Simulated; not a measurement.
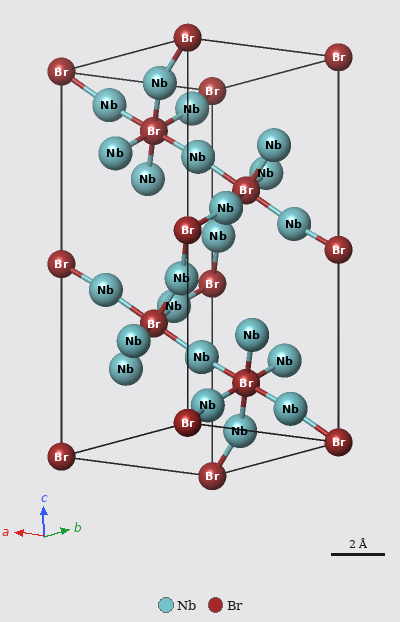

*The structure (ball-and-stick view of the cell 3 times as large as that of the calculation, set on its symmetry axes, seen at an oblique angle).*

# Nb₃Br: single-point calculation

The run: single-point calculation of Nb₃Br (R-3c, 8 atoms in the cell). Method and program: DFT PBE, scalar-relativistic, plane waves, PAW, spin-polarised.

The structure was made by swapping elements on the sites of another compound; it need not be a known phase. It belongs to a series of runs on one base structure; here: anti-AlF3 type (R-3c, No. 167). Figures and captions count atoms from 1; the log counts them from 0 in places.

### Log
```
band count auto-derived: 63 (N_el = 92.0; filled up to band 46; 56 by the electrons, moments and atoms)
Engine: dft, aarch64-unknown-linux-gnu
Pseudopotentials: kind: paw
Pseudopotential: Nb, paw, valence charge 13, recommended cutoff 420 eV (normal), Nb.paw
Pseudopotential: Br, paw, valence charge 7, recommended cutoff 420 eV (normal), Br.paw
Functional definition: PBE
  parameter kappa = 0.804
  parameter beta = 0.06672455060314922
  exchange = pbe_x(kappa = kappa, mu = beta*pi^2/3)
  correlation = pbe_c(beta = beta)
Crystal: 8 atoms, lattice volume = 168.883 Å³
Basis set: ecut = 420 eV, 3299 PW (Γ), exchange–correlation on 90×90×90 points (8 copies of the dense FFT grid, shifted against one another)
Bands: 63, of which v1, the nominal top of the filled ones, is band 46 counted from 1 (45 counted from 0)
Symmetry: 12 space group operations
Space group: R-3c (ITA 167), of the structure as read, at distance tolerance 5.5e-5 Å
k-points: 32 of 216
Non-local potential: Nb, projectors of the file, l = 0: 3, l = 1: 2, l = 2: 2, l = 3: 1
Non-local potential: Br, projectors of the file, l = 0: 2, l = 1: 2, l = 2: 2
PAW form: soft (Blöchl's): semilocal exchange-correlation on the pseudo side does not see the compensation charge
PAW one-centre angular grid: Nb, 590 points (default); XC on 64 Gauss nodes
PAW one-centre angular grid: Br, 110 points (default); XC on 64 Gauss nodes
Initial density: superposition of atomic densities (chi_scale 0.1, normalization cell, long waves kept (reshape's long-wave potential 0.00 eV rms))
Initial wavefunctions: pseudopotential atomic-orbital guess
Functional: x = pbe(κ = 0.804, μ = 0.2195149727645171), c = pbe(β = 0.06672455060314922)
SCF iter   1: F=—  HF=-32865.078076 eV  |F-HF|=—  |Δ(HF+E_count)|=         —  Δρ=2.53e-2 (↑2.53e-2 ↓2.53e-2)  dr2=7.00e0  dr2_m=0.00e0  M=0.000 μB ∫|m|=0.000 μB  β_m=0.30  ethr=3.10e-3  ⟨swp⟩=6.6  Hψ=8234  notcnv=0  defer=7
preconditioner: auto → Kerker (q_TF=auto, 2.466 Å⁻¹)  [metal: Δε(μ)=0.023 eV  Ē_g=6.623 eV  σ=0.100 eV  W_gap=0.13  n_scr=52 (ndim 8)  ℏωp=18.6 eV  f_vac=0.000  D(μ)=8.77/eV (n_scr^D=64)]
spin=Collinear: Kerker preconditioning applied to the charge; magnetization (m = ρ↑ − ρ↓) channel mixes plain (no charge-response kernel on spin).
SCF iter   2: F=—  HF=-32864.162884 eV  |F-HF|=—  |Δ(HF+E_count)|=   9.15e-1  Δρ=1.93e-2 (↑1.93e-2 ↓1.93e-2)  dr2=4.13e0  dr2_m=0.00e0  M=0.000 μB ∫|m|=0.000 μB  β_m=0.65  ethr=3.10e-3  ⟨swp⟩=2.0  Hψ=2559  notcnv=0  defer=219
SCF iter   3: F=—  HF=-32853.179837 eV  |F-HF|=—  |Δ(HF+E_count)|=    1.10e1  Δρ=5.88e-2 (↑5.88e-2 ↓4.95e-2)  dr2=7.64e-1  dr2_m=4.36e0  M=12.793 μB ∫|m|=12.794 μB  ethr=3.10e-3  ⟨swp⟩=2.1  Hψ=2745  notcnv=0  defer=219
Mixer restart at iter 3: flushing history
SCF iter   4: F=—  HF=-32860.597301 eV  |F-HF|=—  |Δ(HF+E_count)|=         —  Δρ=3.23e-2 (↑2.93e-2 ↓3.23e-2)  dr2=1.12e-1  dr2_m=1.44e0  M=5.240 μB ∫|m|=5.315 μB  β_m=0.65  ethr=8.31e-4  ⟨swp⟩=4.0  Hψ=8490  notcnv=0  defer=499
SCF iter   5: F=—  HF=-32861.984818 eV  |F-HF|=—  |Δ(HF+E_count)|=    1.39e0  Δρ=2.00e-2 (↑2.00e-2 ↓1.95e-2)  dr2=2.99e-2  dr2_m=6.02e-1  M=3.074 μB ∫|m|=3.153 μB  β_m=0.82  ethr=1.22e-4  ⟨swp⟩=2.0  Hψ=6696  notcnv=0  defer=401
SCF iter   6: F=—  HF=-32862.854285 eV  |F-HF|=—  |Δ(HF+E_count)|=   8.69e-1  Δρ=2.82e-3 (↑2.14e-3 ↓2.82e-3)  dr2=7.70e-3  dr2_m=7.15e-3  M=0.483 μB ∫|m|=0.556 μB  β_m=0.84  ethr=3.25e-5  ⟨swp⟩=2.5  Hψ=7327  notcnv=0  defer=401
SCF iter   7: F=—  HF=-32862.868373 eV  |F-HF|=—  |Δ(HF+E_count)|=   1.41e-2  Δρ=1.21e-3 (↑1.08e-3 ↓1.21e-3)  dr2=5.80e-4  dr2_m=1.87e-3  M=0.262 μB ∫|m|=0.298 μB  β_m=0.92  ethr=8.37e-6  ⟨swp⟩=2.5  Hψ=7961  notcnv=0  defer=313
SCF iter   8: F=—  HF=-32862.873535 eV  |F-HF|=—  |Δ(HF+E_count)|=   5.16e-3  Δρ=3.72e-4 (↑3.72e-4 ↓3.56e-4)  dr2=2.73e-5  dr2_m=2.01e-4  M=0.086 μB ∫|m|=0.094 μB  β_m=0.96  ethr=6.31e-7  ⟨swp⟩=3.0  Hψ=7481  notcnv=0  defer=313
Mixer restart at iter 8: flushing history
SCF iter   9: F=—  HF=-32862.874249 eV  |F-HF|=—  |Δ(HF+E_count)|=         —  Δρ=4.02e-5 (↑4.02e-5 ↓4.02e-5)  dr2=1.11e-5  dr2_m=0.00e0  M=0.000 μB ∫|m|=0.000 μB  β_m=0.96  ethr=2.97e-8  ⟨swp⟩=5.0  Hψ=5478  notcnv=0  defer=51
SCF iter  10: F=—  HF=-32862.874248 eV  |F-HF|=—  |Δ(HF+E_count)|=   1.15e-6  Δρ=1.20e-5 (↑1.20e-5 ↓1.20e-5)  dr2=1.17e-6  dr2_m=0.00e0  M=0.000 μB ∫|m|=0.000 μB  β_m=0.98  ethr=1.21e-8  ⟨swp⟩=2.4  Hψ=3593  notcnv=0  defer=51
SCF iter  11: F=—  HF=-32862.874248 eV  |F-HF|=—  |Δ(HF+E_count)|=   2.49e-7  Δρ=4.31e-6 (↑4.31e-6 ↓4.31e-6)  dr2=2.20e-7  dr2_m=0.00e0  M=0.000 μB ∫|m|=0.000 μB  β_m=0.99  ethr=1.28e-9  ⟨swp⟩=2.1  Hψ=1984  notcnv=0  defer=51
SCF iter  12: F=-32862.874248 eV  HF=-32862.874248 eV  |F-HF|=2.87e-9  |Δ(HF+E_count)|=   6.37e-8  Δρ=1.42e-6 (↑1.42e-6 ↓1.42e-6)  dr2=3.35e-8  dr2_m=0.00e0  M=0.000 μB ∫|m|=0.000 μB  ethr=1.09e-10  ⟨swp⟩=11.9  Hψ=8431  notcnv=0
SCF 1 converged in 12 iterations: F = -32862.874248 eV  dr2 = 3.35e-8
  greatest PAW one-centre occupation: 0.998 electrons in one spin orbital (limit 2), on the Nb atom at site 4 (counted from 0), in its partial waves of l = 0
```

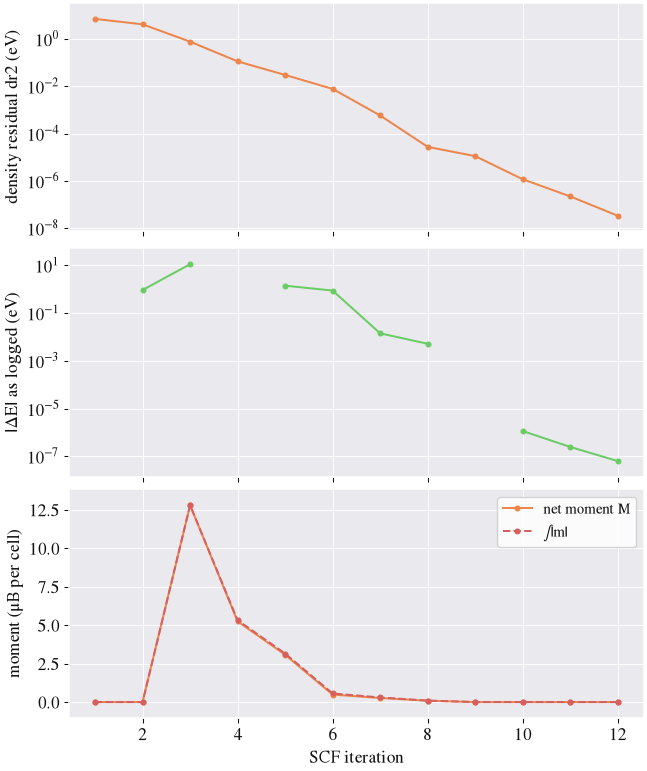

*Convergence of the self-consistent field: density residual dr2, size of the energy change and magnetic moment against the SCF iteration.*

The residual falls at every step. The net moment starts and ends at 0.0 μB per cell, with excursions between 0.0 and 12.8 on the way, and ∫|m| falls to zero.

```
SCF converged after 12 iterations
Magnetization: 0.0000 μB (46.0000 up, 46.0000 down)
Absolute magnetization: 0.0000 μB (∫|ρ↑−ρ↓|)
Spin contamination: 0.0000 ħ² per cell (⟨S²⟩ above its minimum at these occupations)
Per-site moments (μB) at R_I (Å): [(0.0, 0.9234942326613914), (0.0, 0.9234942326613914), (0.0, 0.9234942326613912), (0.0, 0.9234942326613915), (0.0, 0.9234942326613915), (0.0, 0.9234942326613915), (0.0, 0.9234942326613912), (0.0, 0.9234942326613915)]
Free energy (F): -32862.874248 eV
Harris-Foulkes:  -32862.874248 eV  (|F-HF|=2.87e-9)
Internal energy: -32862.825935 eV  (E = F + TS)
E sigma→0 (E₀):  -32862.850091 eV
Entropy (-TS):   -0.048313 eV (-6.039 meV/atom)
Fermi energy:    13.587695 eV
--- Per-component energies (eV) ---
  E_band       = -763.529504
  E_kinetic    = 2678.445354
  E_local      = -6660.651088  (includes V_loc(G=0)·N_el)
  E_nonlocal   = 875.051770
  E_hartree    = 2257.038209
  E_xc         = -1590.979916
  E_vxc        = -1497.121126  (∫ρ·V_xc dr)
  E_paw        = -22939.640174  (= ΣΔE_a)
  E_vpaw       = -673.339967  (= ΣTr[D̂ρ^β])
  E_aug_tail   = 0.000037  (compensation charges beyond the density's cutoff)
  E_ewald      = -7482.090127
  E_smearing   = -0.048313  (= −TS)
  E_closure    = 0.000000  (closes the sum)
  Σ components = -32862.874248   (vs F -32862.874248, Δ=0.00e0)
--- Forces (eV/Å), atoms counted from 1 ---
  atom   1  Nb    -2.91261680     0.00000000    -0.00000000
  atom   2  Nb     1.45630840    -2.52240014    -0.00000000
  atom   3  Nb     1.45630840     2.52240014     0.00000000
  atom   4  Nb     2.91261680    -0.00000000     0.00000000
  atom   5  Nb    -1.45630840     2.52240014     0.00000000
  atom   6  Nb    -1.45630840    -2.52240014    -0.00000000
  atom   7  Br     0.00000000     0.00000000     0.00000000
  atom   8  Br    -0.00000000     0.00000000    -0.00000000
  max |Σ_I F_I| component: 4.44e-16 eV/Å
--- Stress (GPa, compression-positive) ---
       30.076078       0.000000      -0.000000
        0.000000      30.076078      -0.000000
       -0.000000      -0.000000      30.530302
  P = ⅓ Tr σ = 30.2275 GPa (302.275 kbar)
--- Band table (eV; the first three rows and the last of 64) ---
  k-point 0 ↑: bands = ["-41.5260", "-41.4416", "-41.4416", "-41.4413", "-41.4024", "-41.4024", "-19.1829", "-18.3232", "-18.3232", "-18.2804", "-17.8453", "-17.8453", "-17.6279", "-17.6279", "-17.6241", "-17.4151", "-17.3804", "-17.3804", "-17.3548", "-17.3434", "-17.3434", "-17.3100", "-17.2224", "-17.2224", "-7.1379", "-4.4976", "3.3089", "3.3089", "3.4687", "6.6882", "6.9296", "6.9296", "9.5451", "10.2821", "10.2821", "10.4471", "11.4234", "12.0111", "12.0111", "12.6425", "12.6609", "12.6609", "12.7578", "12.7578", "12.8610", "13.0943", "13.0943", "13.9411", "14.1260", "14.1260", "15.2111", "15.4780", "15.4780", "16.1027", "16.1199", "16.1199", "16.8035", "16.9343", "16.9343", "16.9682", "16.9682", "17.3863", "18.9503"]
  k-point 1 ↑: bands = ["-41.5204", "-41.4473", "-41.4390", "-41.4388", "-41.4050", "-41.4050", "-19.1280", "-18.3788", "-18.2901", "-18.2547", "-17.8741", "-17.8731", "-17.6174", "-17.6116", "-17.6085", "-17.4218", "-17.3992", "-17.3829", "-17.3725", "-17.3541", "-17.3442", "-17.2972", "-17.2337", "-17.2322", "-6.9803", "-4.7094", "3.4826", "3.5438", "3.6416", "6.3668", "6.5430", "6.6305", "9.7573", "10.4037", "10.4567", "10.5727", "11.4218", "12.0377", "12.1207", "12.4802", "12.6372", "12.6774", "12.9203", "12.9413", "12.9567", "13.1034", "13.2968", "13.6897", "13.7919", "14.1742", "15.2419", "15.3485", "15.4811", "15.7584", "15.9372", "16.1310", "16.6222", "16.7070", "16.8205", "16.9240", "17.4062", "17.6581", "18.7797"]
  k-point 2 ↑: bands = ["-41.5050", "-41.4628", "-41.4319", "-41.4317", "-41.4123", "-41.4122", "-18.9751", "-18.5403", "-18.1998", "-18.1752", "-17.9571", "-17.9521", "-17.5865", "-17.5676", "-17.5636", "-17.4653", "-17.4520", "-17.4346", "-17.3533", "-17.3391", "-17.3311", "-17.3027", "-17.2626", "-17.2581", "-6.5424", "-5.2483", "3.9844", "4.0737", "4.2181", "5.6194", "5.6835", "5.9222", "10.3337", "10.7096", "10.8338", "10.9138", "11.5123", "11.8739", "11.9678", "12.1419", "12.2759", "12.5531", "12.7488", "13.0465", "13.3897", "13.4838", "13.6441", "13.6551", "13.9224", "14.3388", "15.0292", "15.1213", "15.2327", "15.3036", "15.4981", "16.0506", "16.3103", "16.3967", "16.7624", "16.9658", "17.9601", "18.0230", "18.5500"]
  k-point 31 ↓: bands = ["-41.4839", "-41.4839", "-41.4221", "-41.4221", "-41.4221", "-41.4221", "-18.7383", "-18.7383", "-18.0786", "-18.0786", "-18.0786", "-18.0786", "-17.5248", "-17.5248", "-17.5036", "-17.5036", "-17.5036", "-17.5036", "-17.3523", "-17.3523", "-17.2972", "-17.2972", "-17.2972", "-17.2972", "-5.9049", "-5.9049", "4.7813", "4.7813", "4.7813", "4.7813", "5.0587", "5.0587", "11.0880", "11.0880", "11.3048", "11.3048", "11.3048", "11.3048", "11.4945", "11.4945", "12.9043", "12.9043", "12.9043", "12.9043", "13.1562", "13.1562", "13.9877", "13.9877", "13.9877", "13.9877", "14.6872", "14.6872", "15.1261", "15.1261", "15.1261", "15.1261", "16.7616", "16.7616", "17.1608", "17.1608", "17.1608", "17.1608", "19.2449"]
--- Löwdin populations: 8 sites ---
  site symbol       q [e]    m [muB]
     0     Nb     13.2241     0.0000
     1     Nb     13.2241     0.0000
     2     Nb     13.2241     0.0000
     3     Nb     13.2241     0.0000
     4     Nb     13.2241     0.0000
     5     Nb     13.2241     0.0000
     6     Br      5.8277     0.0000
     7     Br      5.8277     0.0000
  spilling = 0.010867 (of n_electrons = 92.000000)
```

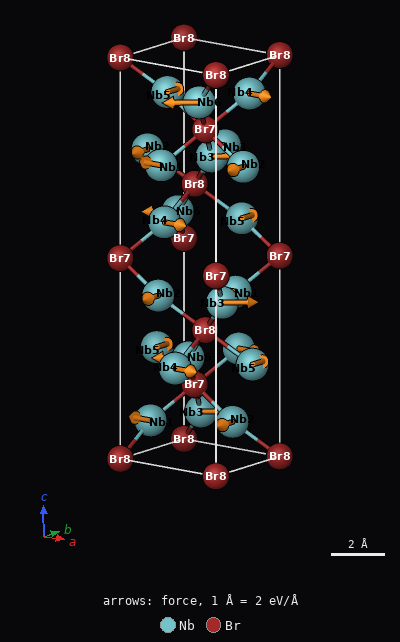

*Forces on the atoms as orange arrows (ball-and-stick view of the cell 3 times as large as that of the calculation, set on its symmetry axes, seen slightly off an axis; atoms are numbered from 1 in the order of the input).*

The largest act on all 6 Nb atoms (2.91 eV/Å). The geometry is not a stationary point of this energy.

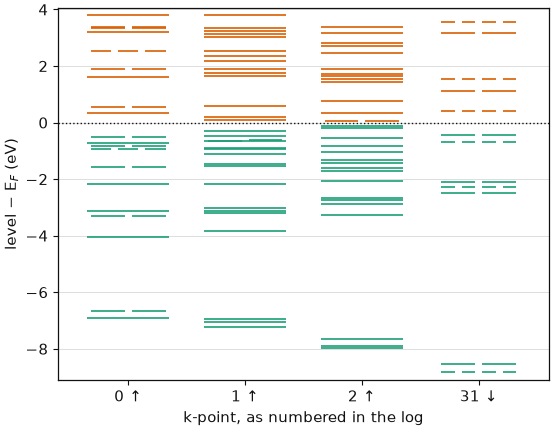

*Kohn–Sham levels near the Fermi level (dotted) at the few k-points that the log prints; levels within 0.02 eV of each other stand side by side.*

The system is metallic on the full mesh.

This output came from the following input.

### The input
```yaml
crystal:
  lattice:
    - [3.0712416159, 1.7731821736, 5.1685428555]
    - [-3.0712416159, 1.7731821736, 5.1685428555]
    - [0.0, -3.5463643473, 5.1685428555]
  atoms:
    - { symbol: Nb, position: [0.1775, 0.3225, 0.75] }
    - { symbol: Nb, position: [0.75, 0.1775, 0.3225] }
    - { symbol: Nb, position: [0.3225, 0.75, 0.1775] }
    - { symbol: Nb, position: [0.8225, 0.6775, 0.25] }
    - { symbol: Nb, position: [0.25, 0.8225, 0.6775] }
    - { symbol: Nb, position: [0.6775, 0.25, 0.8225] }
    - { symbol: Br, position: [0.5, 0.5, 0.5] }
    - { symbol: Br, position: [0.0, 0.0, 0.0] }
basis:
  ecutwfc: 420
kpoints:
  mp_grid: { grid: [6, 6, 6] }
hamiltonian:
  xc: pbe
scf:
  occupations: { method: gaussian, width: 0.1 }
  lower_state_search: "off"
output:
  forces: true
  stress: true
  eigenvalues: true
  populations: true
magnetization:
  spin_polarized: true
```

Run as:
```bash
dft run input.yaml --threads 1 --pin off --max-ram 2560MiB --backend cpu --events-out ev --progress --plain --runs-dir out
```

### Key numbers

| quantity | value |
| --- | --- |
| outcome | converged |
| space group (tolerance 0.01 Å) | R-3c (167) |
| electrons treated | 92 |
| free energy | −32862.8742 eV |
| Fermi energy | 13.588 eV |
| gap on the k-point mesh | none (metallic) |
| net moment of the cell | 0.00 μB |
| integrated absolute moment | 0.00 μB |
| pressure | 30.23 GPa |
| largest force (length of the vector) | 2.913 eV/Å |
| hardware | 1 thread of Arm Neoverse V1, 24 GiB of memory available, shared host |
| wall time | 57 s |
| peak memory | 0.74 GiB |

### Remarks

Warnings of the run: spin is on but no starting moments are given; the state was not tested for a lower one. The cell is under a pressure of 30 GPa at this level, so it is not at its equilibrium volume.
